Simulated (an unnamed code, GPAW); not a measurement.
# Polarising Nb2N(OH)2 MXene monolayer with a field along the normal

The dipole of the cell at several fields, atoms fixed. What does the strongest field give, and what length does the slope stand for?

How it was computed: GPAW 26.7.0, plane waves (500 eV), PAW setups, PBE, 12×12 mesh, a dipole layer in the vacuum; geometry relaxed without an applied field with the unnamed code. The cell's area is 9.27 Å², and e/ε0 = 180.95 V Å.

What came out, but for one run:

| field (V/Å) | dipole (e Å) |
| --- | --- |
| −0.2 | −0.1275 |
| −0.1 | −0.0635 |
| −0.05 | −0.0317 |
| 0.05 | 0.0317 |
| 0.1 | 0.0635 |
| 0.2 | 0.1275 |
| 0.3 | ? |

**Question.** What is the dipole at 0.3 V/Å?

Worked answer. A line through the 6 points has the slope α = 0.637 e Å per V/Å and the intercept p₀ = 0.0000 e Å (r.m.s. residual 1.5e−04). At 0.3 V/Å it gives p = 0.0000 + 0.637 × 0.3 = 0.1911 e Å; the run gives 0.1926 e Å, so the response stays linear to 0.8 % of the induced part. Dividing by ε0 and the area: α/(ε0 A) = 0.637 × 180.95 / 9.27 = 12.44 Å, against 6.64 Å between the outer nuclei.

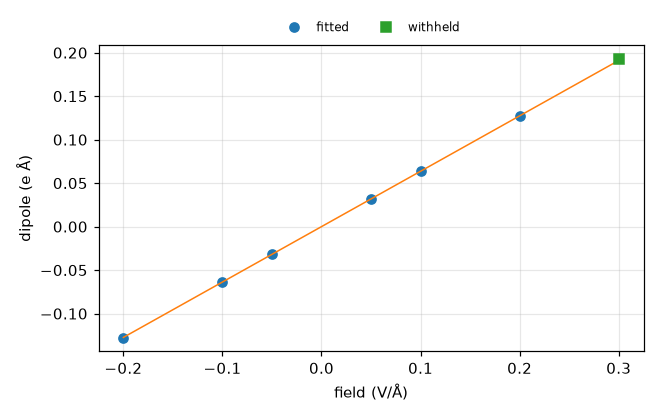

The line and the withheld run.

**Limits.** This is the electronic response alone; ions that move would add to it in polar layers. Spin-polarised runs started from parallel moments; another order may lie lower.

Measured cost of this study's runs, whether or not they are used above (PBE, spin-polarised, Nb2H2NO2, 7 atoms), on shared hosts:

| program | run | k-mesh | cutoff | hardware | runs | wall time |
| --- | --- | --- | --- | --- | --- | --- |
| unnamed code | cell relaxation | 12×12×1 | 420 eV | 4 threads of Arm Neoverse V2 | 1 | 81 s |
